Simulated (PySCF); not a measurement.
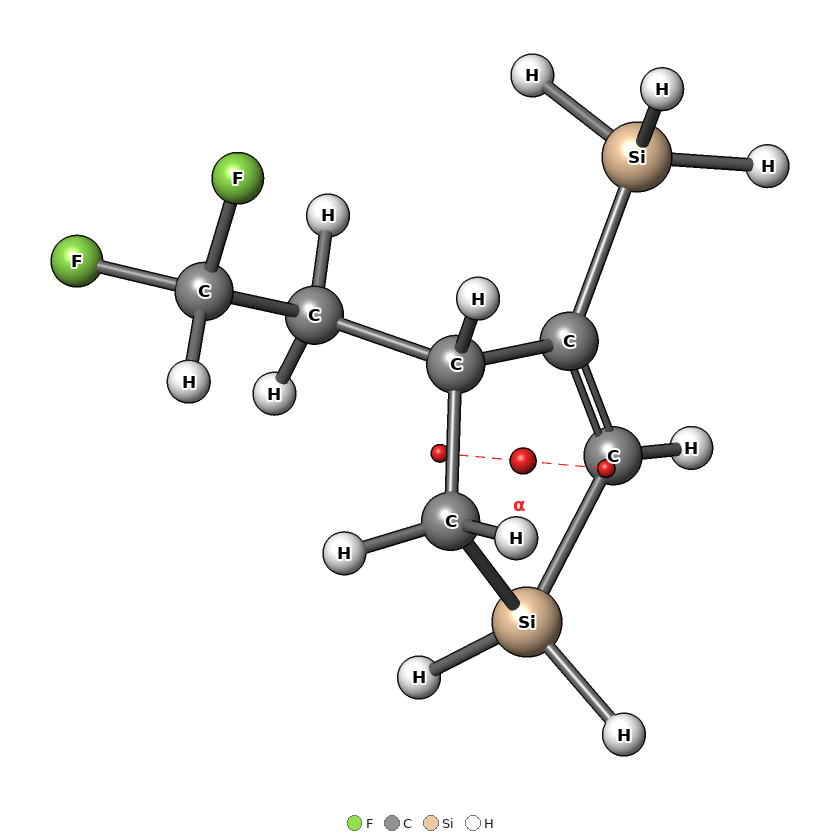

The small points mark where nucleus-independent chemical shifts (NICS) were computed: at the centre of each lettered ring and 1 Å above and below it. Computed geometry: GFN2-xTB optimisation. No frequency run is at hand to confirm it as a minimum. Level of theory: GIAO PBE0/pcSseg-1 NMR shielding, non-relativistic, gas phase (PySCF 2.14.0).

Give NICS(0), NICS(1) and the out-of-plane component NICS(1)zz for each ring (means of the two sides).

```csv
ring,members,NICS(0),NICS(1),NICS(1)zz
α,C4Si,−2.2,−3.7,−3.0
```

Values in ppm.

Question: What do the values say about the ring currents?

Answer: Ring α: weak, as in a non-aromatic ring. NICS is one index among several.

The geometry is semi-empirical. Around Si such bond lengths and angles can be off by a tenth of an ångström or more and by several degrees, and values that hang on the shape move with them.

Timing: the PBE0/pcSseg-1 NMR shielding run behind this (22 atoms in its input) took 2.9 min of wall time on one thread of Intel Xeon at 2.5 GHz, with a peak memory of 1 GiB. The host was shared with other jobs.
